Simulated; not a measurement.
# CH₂FOSb with the probe K+: a probe moved round a molecule

A grid of calculations on CH₂FOSb (SMILES [F][Sb]1[CH2][O]1) with the probe K+, to see where the energy is lowest and how it rises around there.

Method: RKS BHLYP-D4/def2-SVP; program: unnamed code.

## Step 1: The system as given

SMILES `[F][Sb]1[CH2][O]1`, 6 atoms, charge 0, spin multiplicity 1.

Atoms are counted from 1 here; the program's logs count them from 0.

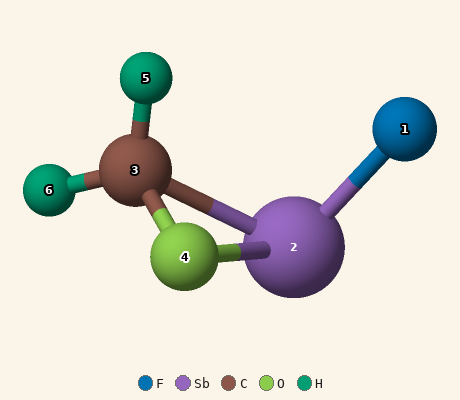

The starting geometry (fluorine blue, antimony purple, carbon brown, oxygen green, hydrogen teal); atoms are numbered from 1 in the order of the file.

As a file:

```
F    -1.1711   -1.8718    0.8968
Sb    0.2979   -1.4716   -0.3477
C     0.3254    0.6915   -0.0468
O    -0.4423    0.3017   -1.1426
H    -0.2282    1.0325    0.8548
H     1.2604    1.2537   -0.2606
```

This geometry comes from a loose relaxation at PBE in a small basis, which is not shown.

## Step 2: Relaxing the molecule

input.yaml reads:

```yaml
crystal:
  periodic: [false, false, false]
  atoms:
    - { symbol: F, position_ang: [-1.171093, -1.871807, 0.896773] }
    - { symbol: Sb, position_ang: [0.297862, -1.471569, -0.347667] }
    - { symbol: C, position_ang: [0.3254, 0.691468, -0.046834] }
    - { symbol: O, position_ang: [-0.442298, 0.301748, -1.142642] }
    - { symbol: H, position_ang: [-0.228205, 1.032458, 0.854751] }
    - { symbol: H, position_ang: [1.260433, 1.253702, -0.260581] }
basis:
  gaussian: { orbitals: def2-SVP }
hamiltonian:
  xc: { name: BHLYP }
  dispersion: d4
output:
  forces: true
relax:
  f_tol: 0.003
  max_steps: 120
```

Launch:

```
> dft run input.yaml --threads 1 --pin off --max-ram 2560MiB --backend cpu --events-out ev --progress --plain --runs-dir out
```

Log, shortened:

```text
Warning: RAYON_NUM_THREADS=1 ignored (pool sized by the plan → 1); use --threads N
[...]
Functional definition: BHLYP
[...]
919 factors; integrals over basis functions are off by at most 2.9e-4 eV
[...]
mean field -12360.92378724 eV, -454.2555706460 hartree, gradient 5.5e-5 eV, S^2 0.000000; 0 other end points of the search recorded, 0 dependent functions left out
[...]
reference -12360.92391944 eV, -454.2555755043 hartree; 24, 24 occupied and 54, 54 virtual orbitals, 919 factors
relax step   1: F+E_penalty+E_count = -12361.08200346 eV  Δ(F+E_penalty+E_count) = +0.000e0 eV  max|allowed force component| = 1.125e0 eV/Å  Δτ_max = 0.0000 Å  (29 SCF iters, accepted)
[...]
relax step   7: F+E_penalty+E_count = -12361.15089596 eV  Δ(F+E_penalty+E_count) = -1.258e-7 eV  max|allowed force component| = 1.068e-2 eV/Å  Δτ_max = 0.0008 Å  (26 SCF iters, accepted)
[...]
relax step   8: F+E_penalty+E_count = -12361.15090098 eV  Δ(F+E_penalty+E_count) = -5.022e-6 eV  max|allowed force component| = 1.016e-3 eV/Å  Δτ_max = 0.0004 Å  (24 SCF iters, accepted)
919 factors; integrals over basis functions are off by at most 2.6e-4 eV
[...]
mean field -12360.99163757 eV, -454.2580640996 hartree, gradient 6.4e-5 eV, S^2 0.000000; 1 other end points of the search recorded, 0 dependent functions left out
[...]
reference -12360.99176926 eV, -454.2580689393 hartree; 24, 24 occupied and 54, 54 virtual orbitals, 919 factors
Total energy: -12361.15103267 eV, -454.2639217616 hartree
Atom 0 at    -1.150107    -1.803684     0.871966 Å, force    -0.000070     0.000046     0.000118 eV/Å
Atom 1 at     0.302948    -1.452935    -0.349747 Å, force     0.000224    -0.001016    -0.000148 eV/Å
Atom 2 at     0.320577     0.671760    -0.041629 Å, force     0.000325     0.000552     0.000809 eV/Å
Atom 3 at    -0.435523     0.282159    -1.113697 Å, force    -0.000216     0.000307    -0.000576 eV/Å
Atom 4 at    -0.224861     1.000258     0.846126 Å, force     0.000040     0.000135    -0.000085 eV/Å
Atom 5 at     1.229064     1.238443    -0.259220 Å, force    -0.000304    -0.000023    -0.000118 eV/Å
Dipole moment:     0.701574    -0.139590    -0.024857 e Å
```

Run time: 26 s. Hardware: 1 thread of Arm Neoverse V2, shared host; peak memory 0.16 GiB.

Along the way:

| step | energy from step 1 (eV) | largest force component (eV/Å) |
| --- | --- | --- |
| 1 | 0.0000 | 1.1252 |
| 2 | -0.0666 | 0.1946 |
| 3 | -0.0682 | 0.0704 |
| 4 | -0.0688 | 0.0518 |
| 5 | -0.0689 | 0.0232 |
| 6 | -0.0689 | 0.0077 |
| 7 | -0.0689 | 0.0107 |
| 8 | -0.0689 | 0.0010 |

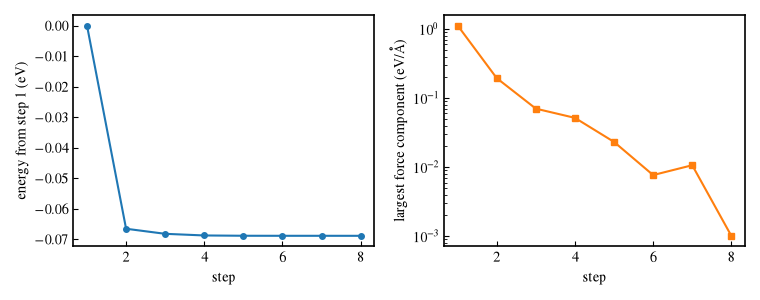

Energy and force, step by step.

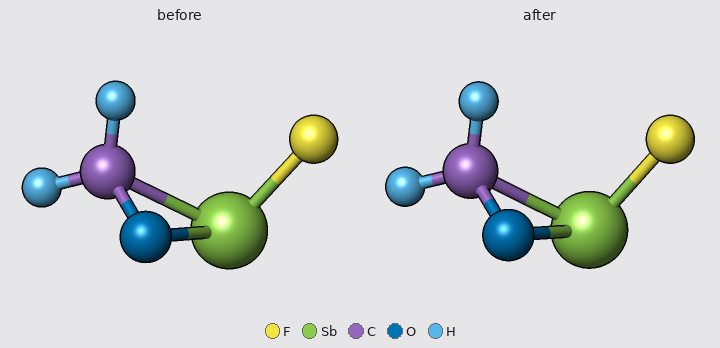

The geometry before (left) and after (right).

Close pairs (by a distance rule), those that changed most:

```
  bond  before (Å)  after (Å)  change (Å)
Sb2–O4       2.080      2.035      -0.045
Sb2–C3       2.184      2.147      -0.037
F1–Sb2       1.966      1.931      -0.036
 C3–O4       1.394      1.369      -0.025
 C3–H6       1.112      1.093      -0.019
 C3–H5       1.112      1.092      -0.019
```

## Step 3: The part K+ alone, at the geometry typed

input.yaml reads:

```yaml
crystal:
  periodic: [false, false, false]
  atoms:
    - { symbol: K, position_ang: [0.0, 0.0, 0.0] }
total_charge: 1
basis:
  gaussian: { orbitals: def2-SVP }
hamiltonian:
  xc: { name: BHLYP }
```

Launch:

```
> dft run input.yaml --threads 1 --pin off --max-ram 2560MiB --backend cpu --events-out ev --progress --plain --runs-dir out
```

Log:

```text
Warning: RAYON_NUM_THREADS=1 ignored (pool sized by the plan → 1); use --threads N
Engine: dft, aarch64-unknown-linux-gnu
[... 1 set-up line as earlier in the session ...]
  parameter a = 0.5
  exchange = (1 - a)*b88_x + a*exact_x
  correlation = lyp_c
145 factors; integrals over basis functions are off by at most 2.5e-4 eV
mean field evaluation 1: about -16318.2362 eV, gradient 3.5e-2 eV
mean field evaluation 2: about -16318.2363 eV, gradient 3.7e-2 eV
mean field evaluation 4: about -16318.2363 eV, gradient 7.7e-5 eV
mean field evaluation 8: about -16318.2363 eV, gradient 1.6e-5 eV
mean field -16318.23626593 eV, -599.6841218750 hartree, gradient 1.6e-5 eV, S^2 0.000000; 0 other end points of the search recorded, 0 dependent functions left out
reference -16318.23632789 eV, -599.6841241521 hartree; 9, 9 occupied and 15, 15 virtual orbitals, 145 factors
Total energy: -16318.23632789 eV, -599.6841241521 hartree
```

Run time: 0.35 s. Hardware: 1 thread of Arm Neoverse V2, shared host; peak memory 0.075 GiB.

## Step 4: Setting up the map

The probe is moved over the molecule's main plane (x and y are the axes of that plane, centred on the molecule).

First coordinate, x of the probe's K atom: 11 values from −5.65 Å. Second coordinate, y of the probe's K atom: 9 values from −4.52 Å.

Nothing else is relaxed (molecule and probe rigid). Energies count from molecule and probe far apart, each relaxed in its own basis (no counterpoise correction). Points are written as (first, second).

The probe K+ moves over a plane: the molecule's main plane. The molecule is turned into the frame of its main axes, as the inputs below show.

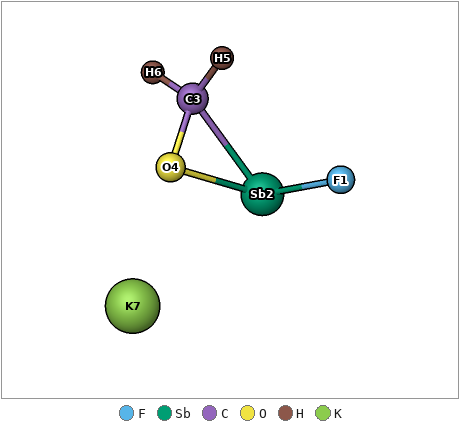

The geometry at (−1.13 Å, −4.52 Å).

Of the runs on the grid, 3 are shown in the steps below; the others differ only in the two coordinates.

## Step 5: The run at (−1.13 Å, −4.52 Å)

input.yaml reads:

```yaml
crystal:
  periodic: [false, false, false]
  atoms:
    - { symbol: F, position_ang: [1.767968, 0.509479, 0.107066] }
    - { symbol: Sb, position_ang: [0.491118, -0.900263, -0.223471] }
    - { symbol: C, position_ang: [-1.169593, 0.410114, -0.590251] }
    - { symbol: O, position_ang: [-1.089493, -0.019329, 0.706655] }
    - { symbol: H, position_ang: [-0.887742, 1.448731, -0.778284] }
    - { symbol: H, position_ang: [-2.018182, 0.050319, -1.176997] }
    - { symbol: K, position_ang: [-1.13, -4.52, 0.0] }
total_charge: 1
basis:
  gaussian: { orbitals: def2-SVP }
hamiltonian:
  xc: { name: BHLYP }
  dispersion: d4
output:
  forces: true
```

Launch:

```
> dft run input.yaml --threads 1 --pin off --max-ram 2560MiB --backend cpu --events-out ev --progress --plain --runs-dir out
```

Log, shortened:

```text
Warning: RAYON_NUM_THREADS=1 ignored (pool sized by the plan → 1); use --threads N
[...]
[... 1 set-up line as earlier in the session ...]
[...]
1067 factors; integrals over basis functions are off by at most 1.1e-3 eV
[...]
mean field -28679.04903639 eV, -1053.9356127296 hartree, gradient 2.4e-5 eV, S^2 0.000000; 0 other end points of the search recorded, 0 dependent functions left out
[...]
reference -28679.04926364 eV, -1053.9356210811 hartree; 33, 33 occupied and 69, 69 virtual orbitals, 1067 factors
Total energy: -28679.33367747 eV, -1053.9460730965 hartree
Atom 0 at     1.767968     0.509479     0.107066 Å, force    -0.265333    -0.510393    -0.037613 eV/Å
Atom 1 at     0.491118    -0.900263    -0.223471 Å, force     0.540826     1.070260    -0.055790 eV/Å
Atom 2 at    -1.169593     0.410114    -0.590251 Å, force    -0.127032     0.055004     0.141459 eV/Å
Atom 3 at    -1.089493    -0.019329     0.706655 Å, force    -0.068813    -0.226958    -0.130194 eV/Å
Atom 4 at    -0.887742     1.448731    -0.778284 Å, force     0.076697    -0.057480    -0.018459 eV/Å
Atom 5 at    -2.018182     0.050319    -1.176997 Å, force     0.017678     0.005478    -0.012806 eV/Å
Atom 6 at    -1.130000    -4.520000     0.000000 Å, force    -0.174023    -0.335912     0.113403 eV/Å
Dipole moment:    -1.206140    -3.330256    -0.420783 e Å
```

It took 5.8 s on 1 thread of Arm Neoverse V2, shared host; peak memory 0.23 GiB.

On the map this point reads 1.2 kcal/mol.

## Step 6: Grid point (4.52 Å, 0.00 Å)

Edit input.yaml of step 5 so:

```diff
@@ -9,3 +9,3 @@
     - { symbol: H, position_ang: [-2.018182, 0.050319, -1.176997] }
-    - { symbol: K, position_ang: [-1.13, -4.52, 0.0] }
+    - { symbol: K, position_ang: [4.52, 0.0, 0.0] }
 total_charge: 1
```

Launch:

```
> dft run input.yaml --threads 1 --pin off --max-ram 2560MiB --backend cpu --events-out ev --progress --plain --runs-dir out
```

Log, shortened:

```text
Warning: RAYON_NUM_THREADS=1 ignored (pool sized by the plan → 1); use --threads N
[...]
[... 1 set-up line as earlier in the session ...]
[...]
1067 factors; integrals over basis functions are off by at most 1.1e-3 eV
[...]
mean field -28679.90312677 eV, -1053.9669999723 hartree, gradient 3.9e-5 eV, S^2 0.000000; 0 other end points of the search recorded, 0 dependent functions left out
[...]
reference -28679.90336503 eV, -1053.9670087282 hartree; 33, 33 occupied and 69, 69 virtual orbitals, 1067 factors
Total energy: -28680.11286497 eV, -1053.9747077089 hartree
Atom 0 at     1.767968     0.509479     0.107066 Å, force     1.451686     0.641232     0.128523 eV/Å
Atom 1 at     0.491118    -0.900263    -0.223471 Å, force    -1.353152    -0.876311    -0.129647 eV/Å
Atom 2 at    -1.169593     0.410114    -0.590251 Å, force    -0.189597     0.097741     0.130797 eV/Å
Atom 3 at    -1.089493    -0.019329     0.706655 Å, force     0.311727    -0.053528    -0.211774 eV/Å
Atom 4 at    -0.887742     1.448731    -0.778284 Å, force     0.021204    -0.010000    -0.000444 eV/Å
Atom 5 at    -2.018182     0.050319    -1.176997 Å, force     0.079433    -0.052710    -0.009975 eV/Å
Atom 6 at     4.520000     0.000000     0.000000 Å, force    -0.321300     0.253576     0.092519 eV/Å
Dipole moment:     2.780704    -0.090688    -0.430643 e Å
```

It took 5.7 s on 1 thread of Arm Neoverse V2, shared host; peak memory 0.23 GiB.

On the map this point reads −16.7 kcal/mol.

## Step 7: The run at (3.39 Å, 2.26 Å)

Edit input.yaml of step 6 so:

```diff
@@ -9,3 +9,3 @@
     - { symbol: H, position_ang: [-2.018182, 0.050319, -1.176997] }
-    - { symbol: K, position_ang: [4.52, 0.0, 0.0] }
+    - { symbol: K, position_ang: [3.39, 2.26, 0.0] }
 total_charge: 1
```

Launch:

```
> dft run input.yaml --threads 1 --pin off --max-ram 2560MiB --backend cpu --events-out ev --progress --plain --runs-dir out
```

Log, shortened:

```text
Warning: RAYON_NUM_THREADS=1 ignored (pool sized by the plan → 1); use --threads N
[...]
[... 1 set-up line as earlier in the session ...]
[...]
1067 factors; integrals over basis functions are off by at most 1.1e-3 eV
[...]
mean field -28680.28579552 eV, -1053.9810627896 hartree, gradient 3.9e-5 eV, S^2 0.000000; 0 other end points of the search recorded, 0 dependent functions left out
[...]
reference -28680.28601844 eV, -1053.9810709815 hartree; 33, 33 occupied and 69, 69 virtual orbitals, 1067 factors
Total energy: -28680.50137017 eV, -1053.9889850117 hartree
Atom 0 at     1.767968     0.509479     0.107066 Å, force     0.978754     1.223610     0.208823 eV/Å
Atom 1 at     0.491118    -0.900263    -0.223471 Å, force    -1.320751    -1.514216    -0.171591 eV/Å
Atom 2 at    -1.169593     0.410114    -0.590251 Å, force    -0.104414     0.065479     0.087561 eV/Å
Atom 3 at    -1.089493    -0.019329     0.706655 Å, force     0.332874     0.052093    -0.173523 eV/Å
Atom 4 at    -0.887742     1.448731    -0.778284 Å, force    -0.067920     0.033627    -0.008281 eV/Å
Atom 5 at    -2.018182     0.050319    -1.176997 Å, force     0.073719    -0.010756    -0.016773 eV/Å
Atom 6 at     3.390000     2.260000     0.000000 Å, force     0.107737     0.150163     0.073783 eV/Å
Dipole moment:     1.944584     1.435201    -0.433536 e Å
```

Run time: 6 s. Hardware: 1 thread of Arm Neoverse V2, shared host; peak memory 0.23 GiB.

Energy on the map's scale: −25.7 kcal/mol.

## Step 8: All points together

70 points were computed, and 29 have no value (skipped by design, atoms too close, or no result). Energies in kcal/mol, from molecule and probe far apart, each relaxed in its own basis (no counterpoise correction):

```csv
"y of the probe's K atom (Å) ↓, x of the probe's K atom (Å) →",−5.65,−4.52,−3.39,−2.26,−1.13,0.00,1.13,2.26,3.39,4.52,5.65
4.52,−1.9,−3.1,−4.9,−7.1,−9.0,−10.8,−12.1,−11.8,−9.7,−6.9,−4.7
3.39,−2.7,−5.2,−9.5,−8.7,−6.8,−13.2,−19.7,−21.8,−18.9,−11.9,−6.7
2.26,−3.7,−8.6,−10.5,–,–,–,–,–,−25.7,−18.6,−9.2
1.13,−4.6,−9.5,−0.9,–,–,–,–,–,–,−20.6,−10.7
0.00,−4.6,−8.4,–,–,–,–,–,–,–,−16.7,−9.6
−1.13,−3.4,−9.4,−6.2,–,–,–,–,–,2.2,−9.1,−6.1
−2.26,−1.5,−5.3,−5.2,2.2,–,–,–,–,1.0,−5.6,−2.5
−3.39,0.0,−1.2,−3.7,0.3,10.8,–,–,9.9,0.5,−1.4,−0.2
−4.52,0.9,0.9,0.5,−0.4,1.2,3.2,2.6,0.0,−0.3,0.8,0.9
```

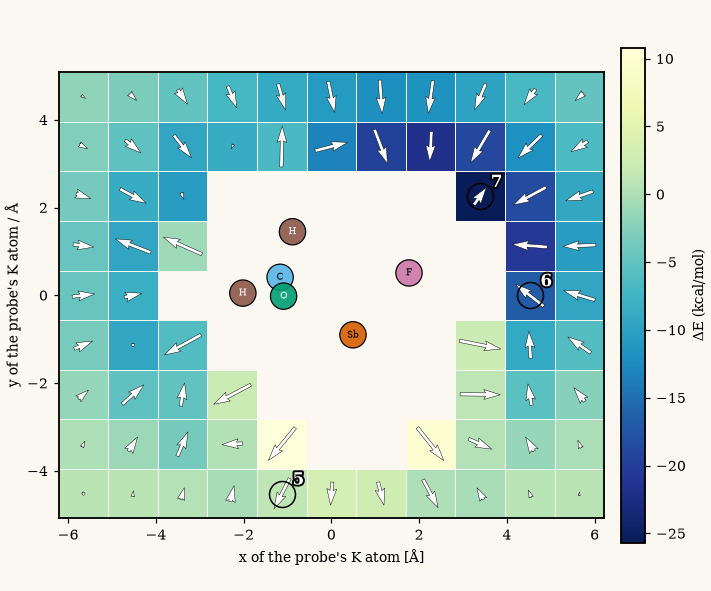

The map; numbers mark the steps of this session that print a point's run. Drawn: one coloured cell a grid point, arrows along the force (downhill), longer where it is stronger, labelled circles for the molecule's atoms, projected on the plane, blanks where no value was computed.

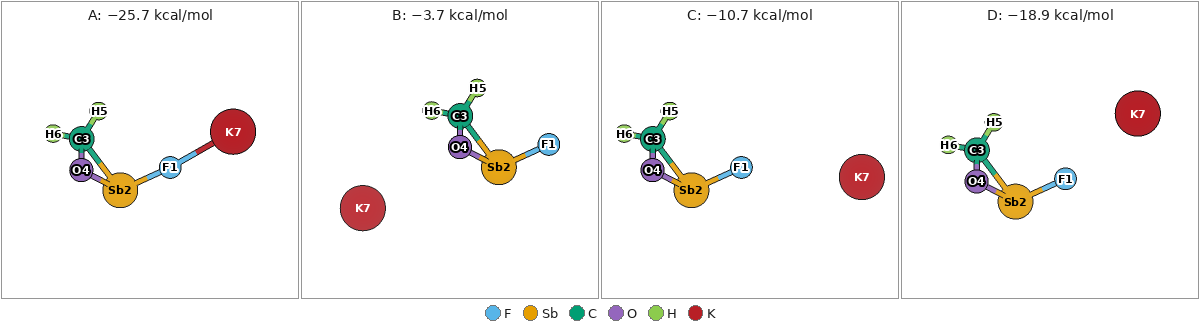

Structures on the grid, at one scale: A at (3.39 Å, 2.26 Å); B at (−3.39 Å, −3.39 Å); C at (5.65 Å, 1.13 Å); D at (3.39 Å, 3.39 Å).

The largest force on an atom (eV/Å) at each point:

```
y of the probe's K atom (Å) ↓, x of the probe's K atom (Å) →  −5.65  −4.52  −3.39  −2.26  −1.13  0.00  1.13  2.26  3.39  4.52  5.65
                                                        4.52   0.18   0.21   0.24   0.28   0.35  0.49  0.77  0.90  0.81  0.62  0.45
                                                        3.39   0.23   0.31   0.42   0.53   0.87  0.88  1.38  1.51  1.43  1.04  0.64
                                                        2.26   0.31   0.47   0.71      –      –     –     –     –  2.02  1.47  0.88
                                                        1.13   0.40   0.76   2.61      –      –     –     –     –     –  1.75  1.02
                                                        0.00   0.46   0.81      –      –      –     –     –     –     –  1.62  0.95
                                                       −1.13   0.45   0.78   1.14      –      –     –     –     –  3.07  1.27  0.69
                                                       −2.26   0.40   0.65   1.02   2.25      –     –     –     –  1.57  0.71  0.42
                                                       −3.39   0.38   0.50   0.71   1.21   2.59     –     –  1.93  0.82  0.31  0.28
                                                       −4.52   0.34   0.42   0.52   0.63   1.20  1.00  0.92  0.90  0.32  0.24  0.22
```

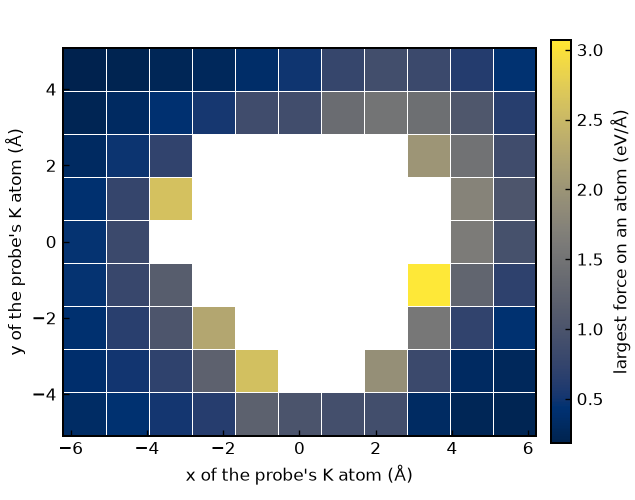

The largest force on an atom over the grid. Drawn: one coloured cell a grid point, blanks where no value was computed.

The charge on the probe (e) at each point:

```
y of the probe's K atom (Å) ↓, x of the probe's K atom (Å) →  −5.65  −4.52  −3.39  −2.26  −1.13   0.00   1.13   2.26   3.39   4.52   5.65
                                                        4.52  0.998  0.994  0.986  0.977  0.974  0.971  0.970  0.974  0.984  0.993  0.997
                                                        3.39  0.995  0.984  0.956  0.934  0.922  0.913  0.904  0.919  0.944  0.975  0.993
                                                        2.26  0.990  0.962  0.904      –      –      –      –      –  0.901  0.942  0.982
                                                        1.13  0.985  0.938  0.871      –      –      –      –      –      –  0.919  0.971
                                                        0.00  0.984  0.932      –      –      –      –      –      –      –  0.917  0.970
                                                       −1.13  0.988  0.947  0.891      –      –      –      –      –  0.882  0.927  0.978
                                                       −2.26  0.993  0.972  0.920  0.871      –      –      –      –  0.903  0.953  0.989
                                                       −3.39  0.997  0.990  0.967  0.917  0.899      –      –  0.924  0.927  0.977  0.994
                                                       −4.52  0.999  0.996  0.990  0.971  0.933  0.904  0.901  0.926  0.967  0.990  0.997
```

## Step 9: Summary of results

| quantity | value |
| --- | --- |
| lowest point | (3.39 Å, 2.26 Å) [nearest 1 F at 2.39 Å], −25.7 kcal/mol |
| highest computed point (blank points may lie higher) | (−1.13 Å, −3.39 Å), 36.5 kcal/mol above the lowest |
| largest force on an atom (eV/Å) | 0.18 at (−5.65 Å, 4.52 Å) to 3.07 at (3.39 Å, −1.13 Å); 2.02 at the lowest point |
| charge on the probe (e) | 0.871 at (−3.39 Å, 1.13 Å) to 0.999 at (−5.65 Å, −4.52 Å); 0.901 at the lowest point |
| time for the whole task | 7.6 min on 1 thread, shared host |

What this shows: The lowest computed point is at (3.39 Å, 2.26 Å) [nearest 1 F at 2.39 Å], −25.7 kcal/mol from molecule and probe far apart, each relaxed in its own basis (no counterpoise correction). The grid is coarse, so the lowest point of the scanned range may lie between grid points; coordinates that were held can hide deeper minima. The highest computed point, (−1.13 Å, −3.39 Å) [nearest 1 Sb at 2.98 Å], lies 36.5 kcal/mol above the lowest. Between some neighbouring points the energy changes steeply, from close contacts of the rigid frames or a change of state; the map doesn't tell which. No counterpoise correction was made, so wells between separate parts tend to come out somewhat too deep.
